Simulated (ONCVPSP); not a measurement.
# Pseudopotential generation for technetium: ONCV, PBEsol

Aim: build the potential from the settings below, then test how well it stands in for the atom: other configurations, scattering, ghost states and the plane-wave cutoff that it needs.

The numbers are computed with ONCVPSP 4.0.1 (PBEsol, scalar-relativistic, spin-unpolarised reference atom).

### 1 Starting point

Typed settings, in words:

| Item | Value |
| --- | --- |
| element | technetium (Tc, Z = 43) |
| type | optimised norm-conserving Vanderbilt (ONCV) |
| frozen core | [Ar] 3d10 |
| valence charge | 15 |
| reference configuration | 4s2 4p6 4d5 5s2 |
| partial waves | 4s+5s: rc 1.65 bohr, ncon 3, nbas 6, qcut 8.6 1/bohr, 3 projectors, debl 2.7 Ha; 4p: rc 1.10 bohr, ncon 4, nbas 7, qcut 7.2 1/bohr, 1 projector; 4d: rc 2.40 bohr, ncon 3, nbas 8, qcut 6.1 1/bohr, 2 projectors, debl 0.9 Ha |
| local potential | polynomial inside 1.00 bohr (lpopt 3, dvloc0 0 Ha) |
| core correction | Teter function, fcfact 4.5, rcfact 1.35 |

The nodes and maxima of the atom's own shells, from an earlier all-electron run, set the scale for the radii.

All-electron outer shells of the reference configuration (PBEsol, scalar-relativistic, ld1.x):

```tsv
shell	level (eV)	outermost node (bohr)	outermost maximum (bohr)
3d	-249.88	–	0.31
4s	-73.32	0.50	0.95
4p	-45.30	0.51	1.03
4d	-6.67	0.50	1.27
5s	-5.08	1.28	2.72
5p	-1.38	1.45	3.63
```

### 2 Generating the potential

Tc.dat

```
# ATOM AND REFERENCE CONFIGURATION
# atsym  z   nc   nv     iexc    psfile
  Tc 43.00    6    4  -116133      upf
#
#   n    l    f
    1    0    2.00
    2    0    2.00
    2    1    6.00
    3    0    2.00
    3    1    6.00
    3    2   10.00
    4    0    2.00
    4    1    6.00
    4    2    5.00
    5    0    2.00
#
# PSEUDOPOTENTIAL AND OPTIMIZATION
# lmax
    2
#
#   l,   rc,      ep,       ncon, nbas, qcut
    0    1.65    0.00    3    6    8.60
    1    1.10    0.00    4    7    7.20
    2    2.40    0.00    3    8    6.10
#
# LOCAL POTENTIAL
# lloc, lpopt,  rc(5),   dvloc0
    4    3    1.00    0.00
#
# VANDERBILT-KLEINMAN-BYLANDER PROJECTORs
# l, nproj, debl
    0    3    2.70
    1    1    3.50
    2    2    0.90
#
# MODEL CORE CHARGE
# icmod, fcfact, rcfact
    3    4.50    1.35
#
# LOG DERIVATIVE ANALYSIS
# epsh1, epsh2, depsh
   -4.00    5.00    0.02
#
# OUTPUT GRID
# rlmax, drl
    6.00    0.01
#
# TEST CONFIGURATIONS
# ncnf
    4
# nvcnf
#   n    l    f
    4
    4    0    2.00
    4    1    6.00
    4    2    5.00
    5    0    1.00
#
    4
    4    0    2.00
    4    1    6.00
    4    2    5.00
    5    0    0.00
#
    4
    4    0    2.00
    4    1    6.00
    4    2    4.00
    5    0    0.00
#
    4
    4    0    2.00
    4    1    6.00
    4    2    6.00
    5    0    1.00
#
```

Launch:

```
$ oncvpsp.x < Tc.dat > Tc.out
```

Output in Tc.out (without the consistency checks and plot data):

```text
ONCVPSP  (Optimized Norm-Conservinng Vanderbilt PSeudopotential)
scalar-relativistic version 4.0.1

#   n    l    f        energy (Ha)
    1    0    2.00    -7.6644335E+02
    2    0    2.00    -1.0935741E+02
    2    1    6.00    -9.7893094E+01
    3    0    2.00    -1.9039075E+01
    3    1    6.00    -1.5276566E+01
    3    2   10.00    -9.1830819E+00
    4    0    2.00    -2.6943232E+00
    4    1    6.00    -1.6647609E+00
    4    2    5.00    -2.4514191E-01
    5    0    2.00    -1.8674847E-01

Reference configufation results
  iterations    25
  all-electron total energy (Ha)   -4.28334315D+03

Begin loop to  construct optimized pseudo wave functions
and semi-local pseudopoentials for all angular momenta

   Wellstate for l =  0  n =  7
     eigenvalue =   2.5133
     asymptotic potential =   3.0133
     half-point radius =  3.9406

Calculating optimized projector #   1

 for l=   0

    Fraction of norm inside rc  0.936343
    Optimizing pswf for qcut=   8.61 a_B^-1,  ecut=  37.06 Ha
    Residual kinetic energy error=  2.04D-07 Ha

    Energy error per electron        Cutoff
         Ha          eV             Ha
         0.01000     0.27211       18.04
         0.00100     0.02721       23.51
         0.00010     0.00272       27.89
         0.00001     0.00027       31.29

Calculating optimized projector #   2

 for l=   0

    Fraction of norm inside rc  0.052197
    Optimizing pswf for qcut=   8.61 a_B^-1,  ecut=  37.06 Ha
    Residual kinetic energy error=  5.23D-08 Ha

    Energy error per electron        Cutoff
         Ha          eV             Ha
         0.01000     0.27211       13.53
         0.00100     0.02721       20.55
         0.00010     0.00272       25.81
         0.00001     0.00027       29.93

Calculating optimized projector #   3

 for l=   0

    Fraction of norm inside rc  0.082923
    Optimizing pswf for qcut=   8.61 a_B^-1,  ecut=  37.06 Ha
    Residual kinetic energy error=  3.76D-07 Ha

    Energy error per electron        Cutoff
         Ha          eV             Ha
         0.01000     0.27211       17.67
         0.00100     0.02721       24.04
         0.00010     0.00272       28.93
         0.00001     0.00027       32.75

Calculating optimized projector #   1

 for l=   1

    Fraction of norm inside rc  0.472546
    Optimizing pswf for qcut=   7.20 a_B^-1,  ecut=  25.95 Ha
    Residual kinetic energy error=  6.05D-03 Ha

    Energy error per electron        Cutoff
         Ha          eV             Ha
         0.01000     0.27211       23.42
         0.00100     0.02721       74.21
         0.00010     0.00272      113.07
         0.00001     0.00027      129.87

   Wellstate for l =  2  n =  5
     eigenvalue =   0.6549
     asymptotic potential =   1.1549
     half-point radius =  3.8702

Calculating optimized projector #   1

 for l=   2

    Fraction of norm inside rc  0.828143
    Optimizing pswf for qcut=   6.10 a_B^-1,  ecut=  18.59 Ha
    Residual kinetic energy error=  1.98D-06 Ha

    Energy error per electron        Cutoff
         Ha          eV             Ha
         0.01000     0.27211       11.09
         0.00100     0.02721       13.67
         0.00010     0.00272       15.65
         0.00001     0.00027       17.29

Calculating optimized projector #   2

 for l=   2

    Fraction of norm inside rc  0.208266
    Optimizing pswf for qcut=   6.10 a_B^-1,  ecut=  18.59 Ha
    Residual kinetic energy error=  6.70D-06 Ha

    Energy error per electron        Cutoff
         Ha          eV             Ha
         0.01000     0.27211       11.41
         0.00100     0.02721       14.20
         0.00010     0.00272       16.28
         0.00001     0.00027       18.79

Construct Vanderbilt / Kleinmman-Bylander projectors

B matrix Hermiticity error, ll=   0
   1   2    2.4837E-04
   1   3    5.5859E-04
   2   3   -1.0583E-04

  Orthonormal projector coefficients  1.7005E+01  3.5771E+00  2.9358E-01

B matrix Hermiticity error, ll=   2
   1   2    8.3827E-05

  Orthonormal projector coefficients  6.8404E+00 -7.9095E-01

Model core correction analysis
  based on d2Exc/dn_idn_j

d2excae - all-electron derivatives

   -3.380819D-02   -3.022489D-02   -1.739360D-02   -2.023064D-03
   -3.022512D-02   -2.846796D-02   -1.868820D-02   -2.546498D-03
   -1.739389D-02   -1.868833D-02   -1.899341D-02   -9.381125D-03
   -2.023064D-03   -2.546368D-03   -9.378988D-03   -2.598262D-02

d2excps - pseudofunction derivatives with no core correction

   -4.177890D-02   -3.497159D-02   -1.724471D-02   -2.811456D-03
   -3.497246D-02   -3.223476D-02   -1.918913D-02   -2.964720D-03
   -1.724504D-02   -1.918923D-02   -2.039500D-02   -9.427697D-03
   -2.811625D-03   -2.964622D-03   -9.425578D-03   -2.605896D-02

rms 2nd derivative error    2.816287E-03

rmatch, rhocmatch    0.7267   12.8986

Teter function model core charge with specified parameters

d2excps - pseudofunction derivatives with core correction

   -3.206015D-02   -2.926958D-02   -1.592121D-02   -1.977996D-03
   -2.926964D-02   -2.844365D-02   -1.827112D-02   -2.494751D-03
   -1.592130D-02   -1.827114D-02   -2.023200D-02   -9.314648D-03
   -1.977978D-03   -2.494616D-03   -9.312529D-03   -2.598703D-02

rms 2nd derivative error    8.336137E-04

Pseudoatom total energy  -80.121568

Diagnostic tests using Vanderbilt-Kleinman-Bylander pseudopotentials
  1 or more projectors used as specified by nproj input data

   l    rcore       rmatch      e in        delta e   norm test  slope test

   0   1.6591869   1.7095634  -2.6943232   0.0000012   1.0001712   1.0001645
   0   1.6591869   1.7095634  -0.1867485   0.0000048   1.0000468   1.0000330
   0   1.6591869   1.7095634   2.5132515   0.0000845   1.0002982   1.0002982

   1   1.1046701   1.1382103  -1.6647609  -0.0000262   1.0000003   1.0000635

   2   2.4041973   2.4771939  -0.2451419  -0.0000146   1.0000451   1.0000184
   2   2.4041973   2.4771939   0.6548581  -0.0000069   1.0001544   1.0001544

 Testing for bound ghosts
   n   l    E NL Schr. Eq   E Basis Diag.   E Cutoff

   1   0       -2.694322       -2.694317     69.09
   2   0       -0.186744       -0.121332     69.09

   2   1       -1.664787       -1.661485    125.74

   3   2       -0.245157       -0.244942     59.71

 Testing for highly-localized positive-energy ghosts
       l    <radius>/rc     E Basis Diag.   E Cutoff

       0        0.677962       12.709431     69.09  WARNING - GHOST(+)

Test configuration 0

   n   l     f        eae           eps        diff
   1   0  2.0000 -766.44335260
   2   0  2.0000 -109.35741242
   2   1  6.0000  -97.89309351
   3   0  2.0000  -19.03907453
   3   1  6.0000  -15.27656580
   3   2 10.0000   -9.18308185
   4   0  2.0000   -2.69432318   -2.69432199    1.19D-06
   4   1  6.0000   -1.66476089   -1.66478704   -2.62D-05
   4   2  5.0000   -0.24514191   -0.24515651   -1.46D-05
   5   0  2.0000   -0.18674847   -0.18674369    4.78D-06

    Total energies and differences
      AE_ref= -4.28334315D+03  AE_tst= -4.28334315D+03  dif=  0.00D+00
      PS_ref= -8.01215675D+01  PS_tst= -8.01215675D+01  dif= -3.69D-13
      PSP excitation error=  3.69D-13

Test configuration 1

   n   l     f        eae           eps        diff
   1   0  2.0000 -766.72302414
   2   0  2.0000 -109.63392565
   2   1  6.0000  -98.16980861
   3   0  2.0000  -19.31625936
   3   1  6.0000  -15.55373531
   3   2 10.0000   -9.46001777
   4   0  2.0000   -2.97282263   -2.97401080   -1.19D-03
   4   1  6.0000   -1.94378563   -1.94449934   -7.14D-04
   4   2  5.0000   -0.51876032   -0.51913714   -3.77D-04
   5   0  1.0000   -0.42007012   -0.42001091    5.92D-05

    Total energies and differences
      AE_ref= -4.28334315D+03  AE_tst= -4.28304194D+03  dif=  3.01D-01
      PS_ref= -8.01215675D+01  PS_tst= -7.98203418D+01  dif=  3.01D-01
      PSP excitation error= -1.61D-05

Test configuration 2

   n   l     f        eae           eps        diff
   1   0  2.0000 -767.04442633
   2   0  2.0000 -109.95079525
   2   1  6.0000  -98.48696843
   3   0  2.0000  -19.63370695
   3   1  6.0000  -15.87115593
   3   2 10.0000   -9.77713789
   4   0  2.0000   -3.29052546   -3.29358653   -3.06D-03
   4   1  6.0000   -2.26147630   -2.26333242   -1.86D-03
   4   2  5.0000   -0.82656679   -0.82753297   -9.66D-04

    Total energies and differences
      AE_ref= -4.28334315D+03  AE_tst= -4.28249655D+03  dif=  8.47D-01
      PS_ref= -8.01215675D+01  PS_tst= -7.92749107D+01  dif=  8.47D-01
      PSP excitation error= -5.73D-05

Test configuration 3

   n   l     f        eae           eps        diff
   1   0  2.0000 -767.58333237
   2   0  2.0000 -110.49624298
   2   1  6.0000  -99.03200494
   3   0  2.0000  -20.17318862
   3   1  6.0000  -16.41060957
   3   2 10.0000  -10.31748079
   4   0  2.0000   -3.80680930   -3.80575096    1.06D-03
   4   1  6.0000   -2.76809172   -2.76682668    1.27D-03
   4   2  4.0000   -1.29112360   -1.28822601    2.90D-03

    Total energies and differences
      AE_ref= -4.28334315D+03  AE_tst= -4.28144219D+03  dif=  1.90D+00
      PS_ref= -8.01215675D+01  PS_tst= -7.82211123D+01  dif=  1.90D+00
      PSP excitation error=  5.00D-04

Test configuration 4

   n   l     f        eae           eps        diff
   1   0  2.0000 -766.32851497
   2   0  2.0000 -109.23473285
   2   1  6.0000  -97.77096990
   3   0  2.0000  -18.91863410
   3   1  6.0000  -15.15610494
   3   2 10.0000   -9.06197710
   4   0  2.0000   -2.58273541   -2.58516386   -2.43D-03
   4   1  6.0000   -1.55856687   -1.55977047   -1.20D-03
   4   2  6.0000   -0.16497196   -0.16576912   -7.97D-04
   5   0  1.0000   -0.15440371   -0.15388745    5.16D-04

    Total energies and differences
      AE_ref= -4.28334315D+03  AE_tst= -4.28337679D+03  dif= -3.36D-02
      PS_ref= -8.01215675D+01  PS_tst= -8.01559344D+01  dif= -3.44D-02
      PSP excitation error=  7.21D-04
```

Run time: 4.3 s. Hardware: 1 thread, shared host.

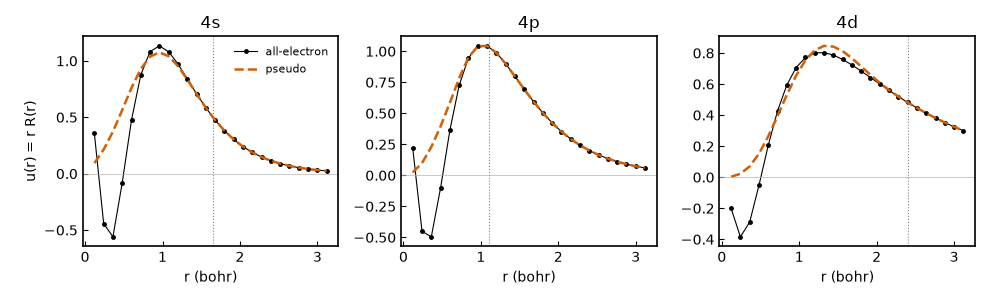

All-electron and pseudo partial waves (4s, 4p, 4d), with the matching radii dotted. The curves join 26 sampled radii, too few to resolve the innermost nodes.

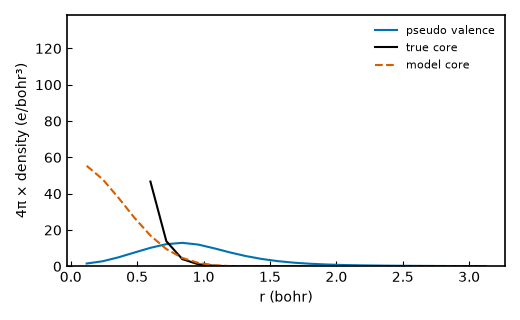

Valence density, true core and model core. The true core is left out near the nucleus, where the program caps it.

### 3 The configuration tests of the same run

Excitation and ionisation energies from 4s2 4p6 4d5 5s2, with the error of the potential.

```csv
valence configuration,charge,ΔE all-electron (eV),error AE − PS (meV)
4s2 4p6 4d5 5s1,+1,8.196,-0.4
4s2 4p6 4d5 5s0,+2,23.037,-1.6
4s2 4p6 4d4 5s0,+3,51.728,+14
4s2 4p6 4d6 5s1,0,-0.916,+20
```

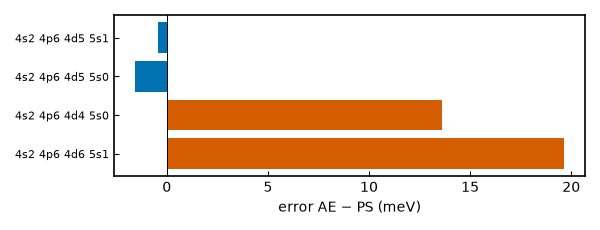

Error of the potential in each test configuration.

### 4 Logarithmic derivatives

Taken from the files of the generation run. The phase is arctan(r·R′/R) of the radial function R, unwrapped, with energies in Ha. A pole is an energy at which the radial function vanishes at the test radius. The pseudo phase is shifted by a multiple of π to meet the all-electron one at the reference energy. Levels narrower than the energy grid can be missing from the poles. The last column is the largest difference on the grid between −0.5 and +0.5 Ha.

| channel | radius (bohr) | reference (Ha) | poles AE | poles PS | window around the reference with phases within 0.05 rad (Ha) | largest difference near zero (rad) |
| --- | --- | --- | --- | --- | --- | --- |
| s | 1.68 | -0.19 | -2.19 | -2.19 | the whole range | 0.000 |
| p | 1.12 | -1.66 | 3.91 | 2.98 | below 3.3 | 0.009 |
| d | 2.43 | -0.25 | 0.03, 3.51 | 0.03, 3.71 | below 4.5 | 0.000 |

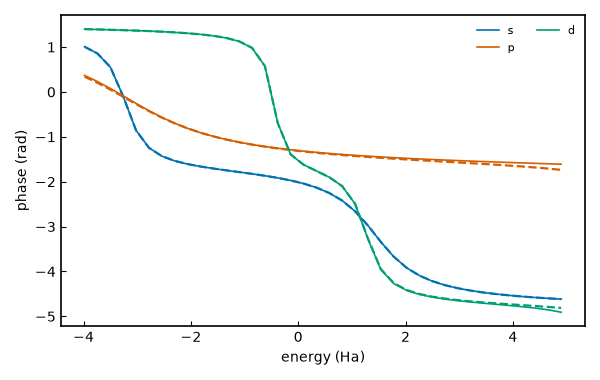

All-electron (solid) and pseudo (dashed) phases against energy.

### 5 Convergence and ghost test

From the same output: the cutoffs (Ha) at which the residual kinetic energy of the hardest occupied pseudo-wave falls to 1 and 0.1 mHa per electron are 74 Ha and 113 Ha.

The program's own ghost test: no bound ghost flagged; GHOST(+) flagged for s at 345.8 eV.

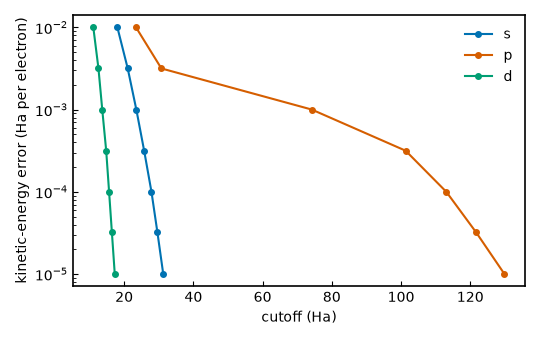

Convergence profile of the first projector's wave in each channel.

### 6 Outcome

```
                                                quantity                         value
  cutoffs for 1 and 0.1 mHa per electron, occupied waves              74 Ha and 113 Ha
                                            bound ghosts                    none found
                                          GHOST(+) flags                   s at 346 eV
                            largest test error (AE − PS)  +20 meV, for 4s2 4p6 4d6 5s1
largest phase difference near zero energy, channels read                     0.009 rad
 rms error of d²Exc/dn², without and with the model core             2.82 and 0.83 mHa
```

**Reading.** The worst unpolarised test, 4s2 4p6 4d6 5s1, is off by 20 meV on 0.9 eV; by total energies transferability rates as good. It counts as very hard, with 74 Ha needed at the looser tolerance. At the looser tolerance the 4p wave is the slowest; 4s needs 24 Ha. No bound ghost shows below the valence levels. Near zero energy the phases of the channels with partial waves agree within 0.009 rad. The program also flags highly localised states, GHOST(+) (s).
